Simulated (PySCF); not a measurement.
## Geometry relaxation, with input and output: C6H5MoN3O2 (part 2 of 2)

Continued. System: C6H5MoN3O2 (MoCp(NO)2(CN)), SMILES N#[C][Mo-]1234(<-[N]#[O+])(<-[N]#[O+])<-[cH]5[cH]->1[cH]->2[cH-]->3[cH]->45. Method: PBE0-D3(BJ)/def2-SVP geometry optimisation, gas phase (PySCF 2.14.0). It belongs to a series of runs on one base structure; here: ligand: Cl to CN.

Geometry of the input (Å):
```
Mo 0.1325  0.0565  -0.7347
C  0.8213  -0.8828  1.2067
C  -0.6216  -1.0719  1.1541
C  -1.0913  0.2067  1.2013
C  -0.1808  1.1666  1.2781
C  1.0643  0.5433  1.3032
H  1.6077  -1.6527  1.3787
H  -1.0192  -2.0061  1.2340
H  -2.2566  0.3873  1.4346
H  -0.3430  2.2297  1.5536
H  2.0078  0.9801  1.5505
N  1.4900  0.1468  -1.7969
O  2.3520  0.2534  -2.5084
N  -0.7513  1.3101  -1.7967
O  -1.1886  2.1136  -2.4791
C  -0.7830  -1.4220  -1.7167
N  -1.2688  -2.3591  -2.2020
```

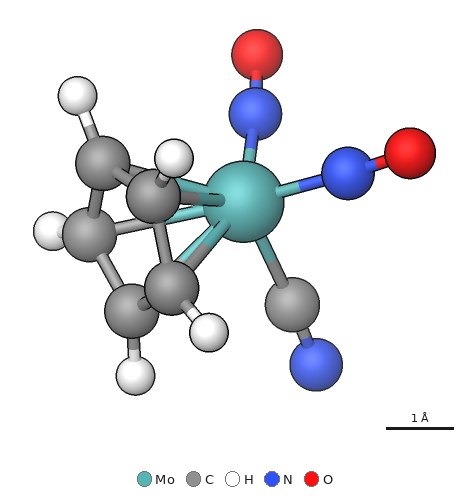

The geometry at step 13 of the log (ball-and-stick view, seen at a tilt).

**Trajectory as extended XYZ, continued**
```
17
Properties=species:S:1:pos:R:3:forces:R:3 step=9 energy=-16694.62957
Mo    0.0762    0.1655   -0.7458   -0.0359   0.0029   0.0180
C     0.8144   -0.9407    1.2168    0.0200   0.0051  -0.0008
C    -0.5904   -1.1288    1.1516    0.0122  -0.0033   0.0261
C    -1.2184    0.1400    1.2456    0.0082  -0.0299  -0.0301
C    -0.1934    1.1256    1.3716    0.0096  -0.0116  -0.0068
C     1.0609    0.4579    1.3546   -0.0013   0.0023   0.0174
H     1.5676   -1.7263    1.1733   -0.0042  -0.0033   0.0029
H    -1.0944   -2.0848    1.0189   -0.0171   0.0213  -0.0129
H    -2.2919    0.3227    1.2230    0.0000   0.0102   0.0102
H    -0.3453    2.1994    1.4756   -0.0081  -0.0030   0.0040
H     2.0395    0.9281    1.4456   -0.0029   0.0054   0.0008
N     1.5916    0.2622   -1.7371    0.0373  -0.0090  -0.0206
O     2.6155    0.3622   -2.2635   -0.0192   0.0046   0.0021
N    -0.7481    1.4567   -1.7184   -0.0060   0.0207   0.0018
O    -1.2737    2.3477   -2.2329    0.0098  -0.0140   0.0024
C    -0.7737   -1.4725   -1.7212   -0.0015   0.0000  -0.0060
N    -1.2648   -2.4155   -2.1975   -0.0011   0.0013  -0.0083
17
Properties=species:S:1:pos:R:3:forces:R:3 step=10 energy=-16694.62976
Mo    0.0740    0.1741   -0.7439   -0.0024   0.0052   0.0044
C     0.8121   -0.9528    1.2074    0.0114  -0.0023  -0.0011
C    -0.5926   -1.1400    1.1391   -0.0028   0.0121   0.0269
C    -1.2205    0.1276    1.2460    0.0137   0.0016  -0.0151
C    -0.1949    1.1119    1.3838   -0.0235  -0.0227  -0.0008
C     1.0588    0.4442    1.3608    0.0006  -0.0011   0.0194
H     1.5645   -1.7387    1.1574   -0.0001  -0.0005  -0.0018
H    -1.0998   -2.0927    0.9956   -0.0043   0.0066  -0.0130
H    -2.2939    0.3123    1.2279    0.0049   0.0022   0.0036
H    -0.3479    2.1840    1.5026   -0.0026  -0.0013  -0.0036
H     2.0368    0.9141    1.4595    0.0004   0.0000  -0.0049
N     1.5940    0.2766   -1.7272    0.0413   0.0023  -0.0303
O     2.6212    0.3807   -2.2466   -0.0295  -0.0020   0.0088
N    -0.7426    1.4748   -1.7110   -0.0140   0.0107   0.0113
O    -1.2634    2.3687   -2.2253    0.0127  -0.0112   0.0041
C    -0.7731   -1.4532   -1.7394   -0.0040  -0.0026   0.0006
N    -1.2613   -2.3922   -2.2266   -0.0020   0.0031  -0.0085
17
Properties=species:S:1:pos:R:3:forces:R:3 step=11 energy=-16694.62991
Mo    0.0731    0.1810   -0.7413    0.0344  -0.0082  -0.0007
C     0.8114   -0.9642    1.2003   -0.0062  -0.0024   0.0011
C    -0.5936   -1.1499    1.1294   -0.0164   0.0134   0.0144
C    -1.2210    0.1168    1.2466    0.0159   0.0166   0.0024
C    -0.1953    1.0992    1.3947   -0.0309  -0.0187   0.0066
C     1.0581    0.4314    1.3673    0.0029   0.0004   0.0121
H     1.5630   -1.7505    1.1442    0.0021   0.0026  -0.0040
H    -1.1042   -2.0988    0.9749    0.0082  -0.0082  -0.0086
H    -2.2940    0.3036    1.2319    0.0001  -0.0053  -0.0026
H    -0.3492    2.1699    1.5250    0.0040   0.0000  -0.0070
H     2.0356    0.9009    1.4718    0.0034  -0.0037  -0.0071
N     1.5945    0.2888   -1.7226    0.0209   0.0095  -0.0217
O     2.6218    0.3967   -2.2406   -0.0198  -0.0051   0.0057
N    -0.7382    1.4905   -1.7002   -0.0149   0.0052   0.0089
O    -1.2547    2.3878   -2.2125    0.0045   0.0022   0.0013
C    -0.7742   -1.4353   -1.7549   -0.0066  -0.0035   0.0049
N    -1.2616   -2.3685   -2.2538   -0.0015   0.0050  -0.0055
17
Properties=species:S:1:pos:R:3:forces:R:3 step=12 energy=-16694.63009
Mo    0.0732    0.1875   -0.7383    0.0524  -0.0055  -0.0144
C     0.8112   -0.9759    1.1935   -0.0143  -0.0059   0.0013
C    -0.5940   -1.1602    1.1204   -0.0185   0.0139  -0.0022
C    -1.2206    0.1058    1.2478   -0.0004   0.0195   0.0153
C    -0.1946    1.0858    1.4060   -0.0222  -0.0016   0.0118
C     1.0586    0.4180    1.3739   -0.0038  -0.0013   0.0003
H     1.5621   -1.7623    1.1307    0.0044   0.0025  -0.0048
H    -1.1069   -2.1058    0.9542    0.0167  -0.0165  -0.0017
H    -2.2934    0.2942    1.2357    0.0022  -0.0100  -0.0070
H    -0.3489    2.1551    1.5461    0.0073   0.0012  -0.0070
H     2.0360    0.8868    1.4827    0.0037  -0.0064  -0.0060
N     1.5939    0.3013   -1.7212   -0.0121   0.0092  -0.0018
O     2.6196    0.4123   -2.2414   -0.0015  -0.0040  -0.0022
N    -0.7348    1.5071   -1.6860   -0.0039  -0.0087   0.0098
O    -1.2476    2.4090   -2.1937   -0.0026   0.0092   0.0027
C    -0.7768   -1.4167   -1.7694   -0.0058   0.0003   0.0078
N    -1.2654   -2.3426   -2.2806   -0.0016   0.0041  -0.0019
17
Properties=species:S:1:pos:R:3:forces:R:3 step=13 energy=-16694.63042
Mo    0.0743    0.1974   -0.7339    0.0609  -0.0132  -0.0151
C     0.8115   -0.9939    1.1818   -0.0224  -0.0022   0.0049
C    -0.5940   -1.1756    1.1060   -0.0187   0.0048  -0.0227
C    -1.2196    0.0890    1.2500   -0.0091   0.0086   0.0242
C    -0.1933    1.0653    1.4229   -0.0017   0.0153   0.0141
C     1.0596    0.3972    1.3825   -0.0053   0.0018  -0.0136
H     1.5618   -1.7798    1.1077    0.0040   0.0026  -0.0039
H    -1.1082   -2.1175    0.9229    0.0190  -0.0191   0.0075
H    -2.2920    0.2787    1.2407   -0.0041  -0.0107  -0.0099
H    -0.3471    2.1328    1.5766    0.0091   0.0012  -0.0036
H     2.0373    0.8640    1.4966    0.0034  -0.0061  -0.0018
N     1.5922    0.3209   -1.7207   -0.0422   0.0051   0.0196
O     2.6146    0.4361   -2.2456    0.0213   0.0000  -0.0129
N    -0.7306    1.5323   -1.6615    0.0063  -0.0118   0.0016
O    -1.2391    2.4424   -2.1585   -0.0139   0.0185   0.0021
C    -0.7820   -1.3878   -1.7893   -0.0051   0.0037   0.0061
N    -1.2739   -2.3020   -2.3181   -0.0015   0.0015   0.0034
17
Properties=species:S:1:pos:R:3:forces:R:3 step=14 energy=-16694.63099
Mo    0.0762    0.2087   -0.7292    0.0416  -0.0037  -0.0182
C     0.8119   -1.0141    1.1669   -0.0156  -0.0027   0.0061
C    -0.5937   -1.1936    1.0884   -0.0052   0.0000  -0.0331
C    -1.2180    0.0692    1.2527   -0.0221  -0.0045   0.0224
C    -0.1912    1.0414    1.4419    0.0145   0.0268   0.0094
C     1.0614    0.3733    1.3903   -0.0098  -0.0007  -0.0220
H     1.5620   -1.7988    1.0793    0.0027   0.0003  -0.0025
H    -1.1070   -2.1324    0.8875    0.0128  -0.0120   0.0143
H    -2.2905    0.2594    1.2456   -0.0008  -0.0066  -0.0091
H    -0.3434    2.1069    1.6108    0.0055   0.0013   0.0015
H     2.0399    0.8373    1.5098    0.0008  -0.0039   0.0039
N     1.5900    0.3442   -1.7211   -0.0525  -0.0029   0.0314
O     2.6084    0.4644   -2.2523    0.0313   0.0051  -0.0174
N    -0.7268    1.5618   -1.6316    0.0165  -0.0178  -0.0006
O    -1.2328    2.4820   -2.1125   -0.0161   0.0160   0.0048
C    -0.7889   -1.3546   -1.8101   -0.0028   0.0066   0.0008
N    -1.2860   -2.2557   -2.3563   -0.0010  -0.0013   0.0082
17
Properties=species:S:1:pos:R:3:forces:R:3 step=15 energy=-16694.63150
Mo    0.0779    0.2164   -0.7267    0.0137  -0.0064  -0.0057
C     0.8128   -1.0274    1.1552   -0.0073   0.0026   0.0079
C    -0.5926   -1.2054    1.0753    0.0040  -0.0067  -0.0273
C    -1.2167    0.0557    1.2543   -0.0113  -0.0124   0.0118
C    -0.1893    1.0255    1.4539    0.0158   0.0173   0.0000
C     1.0630    0.3574    1.3935   -0.0023   0.0009  -0.0179
H     1.5632   -1.8108    1.0581   -0.0001  -0.0006  -0.0009
H    -1.1038   -2.1434    0.8647    0.0008  -0.0016   0.0137
H    -2.2892    0.2452    1.2480   -0.0035  -0.0001  -0.0051
H    -0.3400    2.0896    1.6330    0.0008  -0.0006   0.0048
H     2.0421    0.8190    1.5166   -0.0008   0.0000   0.0070
N     1.5881    0.3609   -1.7222   -0.0276  -0.0049   0.0196
O     2.6037    0.4850   -2.2579    0.0202   0.0061  -0.0110
N    -0.7253    1.5813   -1.6101    0.0114  -0.0058  -0.0047
O    -1.2320    2.5088   -2.0761   -0.0120   0.0095   0.0038
C    -0.7943   -1.3326   -1.8223   -0.0010   0.0059  -0.0045
N    -1.2961   -2.2257   -2.3770   -0.0009  -0.0032   0.0085
17
Properties=species:S:1:pos:R:3:forces:R:3 step=16 energy=-16694.63175
Mo    0.0788    0.2187   -0.7268   -0.0067  -0.0004  -0.0016
C     0.8139   -1.0311    1.1504    0.0028   0.0012   0.0052
C    -0.5914   -1.2094    1.0701    0.0105  -0.0039  -0.0119
C    -1.2158    0.0510    1.2547   -0.0049  -0.0072   0.0023
C    -0.1883    1.0206    1.4569    0.0052   0.0054  -0.0063
C     1.0641    0.3529    1.3927   -0.0003  -0.0019  -0.0087
H     1.5645   -1.8138    1.0502   -0.0007  -0.0014  -0.0006
H    -1.1011   -2.1480    0.8588   -0.0056   0.0042   0.0077
H    -2.2885    0.2396    1.2482    0.0012   0.0028  -0.0013
H    -0.3384    2.0841    1.6398   -0.0026  -0.0009   0.0043
H     2.0434    0.8138    1.5174   -0.0018   0.0013   0.0058
N     1.5873    0.3670   -1.7235   -0.0017  -0.0026   0.0032
O     2.6022    0.4937   -2.2607    0.0032   0.0036  -0.0015
N    -0.7261    1.5875   -1.6029    0.0043  -0.0001   0.0003
O    -1.2354    2.5177   -2.0611   -0.0025  -0.0007   0.0030
C    -0.7966   -1.3263   -1.8250    0.0003   0.0034  -0.0057
N    -1.3009   -2.2185   -2.3790   -0.0008  -0.0028   0.0058
```

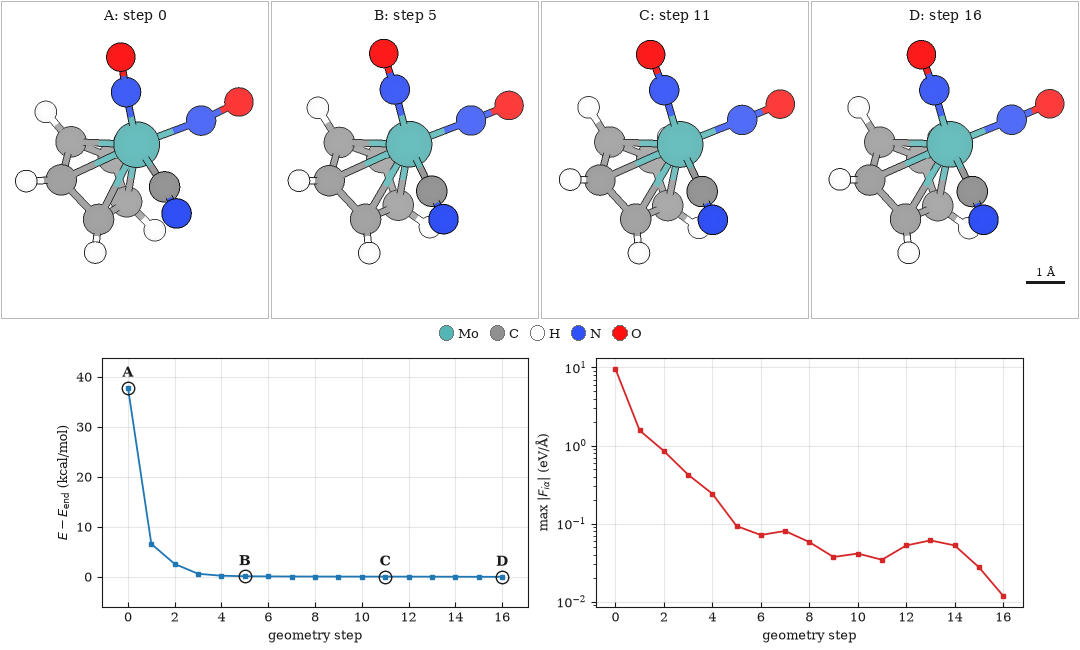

Frames of the relaxation (ball-and-stick view, seen at a tilt) above the curves, on which the letters mark them (steps are counted from 0).

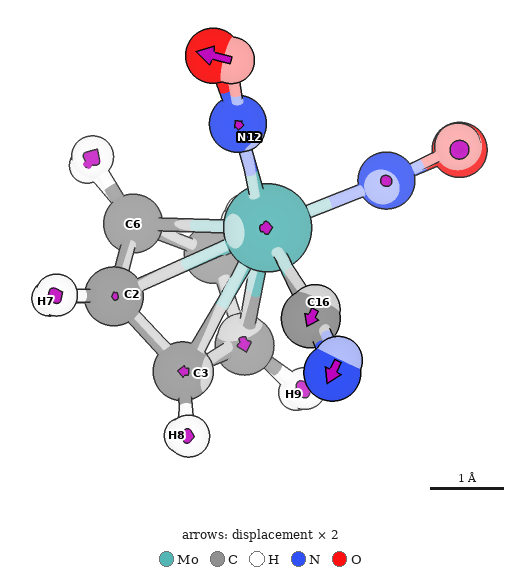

Start (faint) and end (solid) with the displacements as pink arrows, magnified 2 times (ball-and-stick view, seen at a tilt). The two geometries are laid on each other by the best rigid fit. O13 moves most after the best rigid fit: 0.26 Å. Largest moves by element: O 0.26 Å, N 0.19 Å, H 0.18 Å, C 0.14 Å, Mo 0.10 Å. Among the contacts that change: C4–H9 1.202 → 1.089 Å, Mo1–C2 2.264 → 2.372 Å, C4–C5 1.325 → 1.427 Å, Mo1–C16 1.997 → 2.088 Å. Among the angles that change: Mo1–C5–H10 133.9° → 120.4°, Mo1–C4–H9 133.7° → 121.3°, C4–C3–H8 136.3° → 125.8°. The energy falls by 37.8 kcal/mol in 16 geometry steps. The largest force component goes from 9.6 to 0.012 eV/Å. (Atoms are counted from 1 in the order of the input.)

The PBE0-D3(BJ)/def2-SVP geometry optimisation behind this (17 atoms in its input) needed 9.3 min on one thread of Arm Neoverse V2, with a peak memory of 1.1 GiB. The host was shared, so the time is rough.
